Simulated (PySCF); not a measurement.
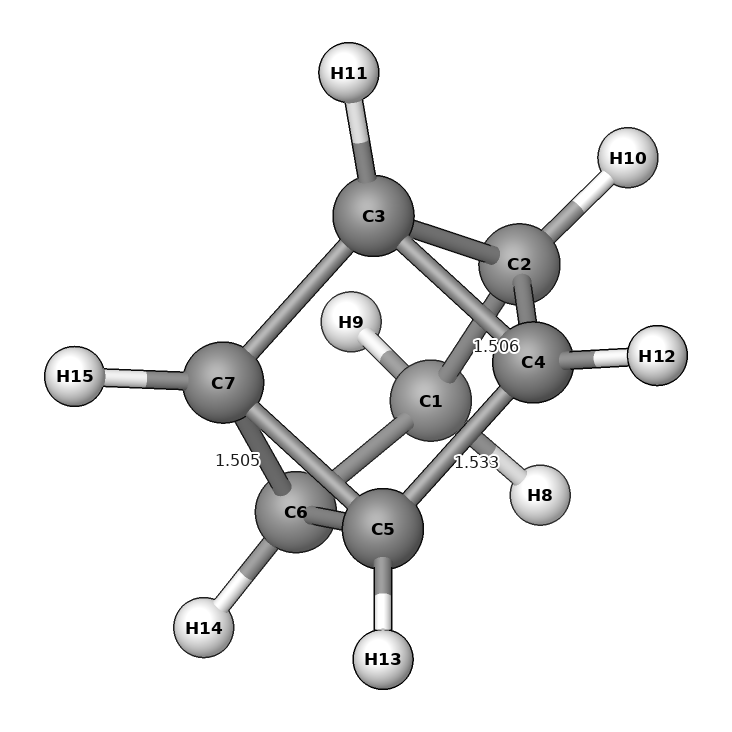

Bond lengths are marked in Å; every bond is drawn as one stick. Computed geometry: GFN2-xTB optimisation. No frequency run is at hand to confirm it as a minimum.

Assign a bond order to each marked bond.

Answer. C1–C2 single; C4–C5 single; C6–C7 single.

Write the SMILES.

Answer. C1[C@H]2[C@@H]3[C@H]2[C@@H]2[C@H]1[C@H]32

The TDDFT wB97X-D/def2-SVPD run behind this (15 atoms in its input) took 41 s on one thread (processor not recorded).
